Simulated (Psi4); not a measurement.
# PBE/6-31G(d) (density fitting, Cartesian functions, sweep point 4) run of TiH2S2F2 (SMILES [F][Ti]([F])([SH])[SH])

Aim: the energy of TiH2S2F2. 

The results are computed with Psi4 1.11.

## 1. The molecule

TiH2S2F2 has 7 atoms, charge 0, and is taken as a singlet. SMILES: `[F][Ti]([F])([SH])[SH]`. Geometry: relaxed at PBE0-D4/def2-TZVP. This is one conformer, not always the lowest.

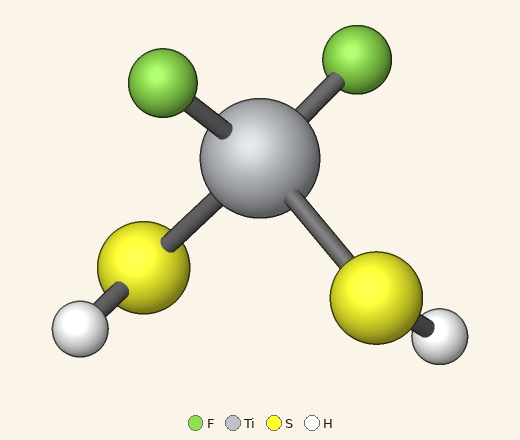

Viewed from a chosen angle; fluorine green, titanium light grey, sulfur yellow, hydrogen white.

## 2. The energy at PBE/6-31G(d) (density fitting, Cartesian functions, sweep point 4)

Contents of job.inp:

```
memory 1600 mb

molecule {
  0 1
  F     -0.369600    -2.120800    -0.183800
  Ti     0.233900    -0.548500     0.261500
  F      1.483400    -0.520600     1.475100
  S     -1.415500     0.763400     1.120700
  S      0.957300     0.353400    -1.698900
  H     -2.195700     0.534500     0.045400
  H      1.367200     1.470600    -1.065600
  symmetry c1
}

set {
  basis                   6-31G*
  scf_type                df
  scf_initial_accelerator ediis
}

energy_value, wavefunction = energy('pbe', return_wfn=True)
print_variables()
```

Launch:

```sh
$ psi4 -i job.inp -o job.out -n 1
```

job.out:

```text
[...]
  Running in c1 symmetry.
[...]
  Nuclear repulsion =  459.889019262491900
[...]
  Multiplicity = 1
[...]
  Nalpha       = 37
  Nbeta        = 37
[...]
    Number of basis functions: 111
[...]
   @DF-RKS iter   1: -1845.86331545556436   -5.89100e-01   7.13388e-03 EDIIS/DIIS
[...]
   @DF-RKS iter  11: -1846.13324209666052   -1.28694e-08   2.03152e-07 DIIS
[...]
    Orbital Energies [Eh]
    ---------------------
    Doubly Occupied:
       1A   -177.774772     2A    -88.073736     3A    -88.073728
       4A    -24.296224     5A    -24.296220     6A    -19.565348
       7A    -16.354093     8A    -16.351331     9A    -16.351328
      10A     -7.689398    11A     -7.689388    12A     -5.711813
      13A     -5.711796    14A     -5.706348    15A     -5.706334
      16A     -5.704155    17A     -5.704137    18A     -2.301889
      19A     -1.475668    20A     -1.459749    21A     -1.452525
      22A     -1.065147    23A     -1.054330    24A     -0.673654
      25A     -0.667536    26A     -0.416924    27A     -0.415130
      28A     -0.401592    29A     -0.389770    30A     -0.387865
      31A     -0.383831    32A     -0.374799    33A     -0.366443
      34A     -0.296650    35A     -0.287321    36A     -0.271155
[...]
  @DF-RKS Final Energy: -1846.13324209666052
   => Energetics <=
    Nuclear Repulsion Energy =            459.8890192624918996
    One-Electron Energy =               -3460.8639808702960181
    Two-Electron Energy =                1269.2016279412996482
    DFT Exchange-Correlation Energy =    -114.3599084301558975
    Empirical Dispersion Energy =           0.0000000000000000
    VV10 Nonlocal Energy =                  0.0000000000000000
    Total Energy =                      -1846.1332420966605241
[...]
 Multipole Moments:
 ------------------------------------------------------------------------------------
     Multipole            Electronic (a.u.)      Nuclear  (a.u.)        Total (a.u.)
 ------------------------------------------------------------------------------------
 L = 1.  Multiply by 2.5417464519 to convert [e a0] to [Debye]
 Dipole X            :          2.2362530           -2.3017789           -0.0655259
 Dipole Y            :         -5.3482173            5.5057962            0.1575788
 Dipole Z            :          2.6603373           -2.7388908           -0.0785535
 Magnitude           :                                                    0.1878707
[...]
```

Wall time 8.1 s (1 thread of Intel Xeon Platinum 8488C (Sapphire Rapids), shared host); peak memory 0.68 GiB.

## 3. Results

Level: PBE/6-31G* (density fitting, Cartesian functions, sweep point 4).

| quantity | value |
| --- | --- |
| total energy | -1846.13324 Eh |
| dipole moment | 0.48 D |
| HOMO energy | -6.58 eV |
| LUMO energy | -3.88 eV |
| HOMO–LUMO gap | 2.70 eV |
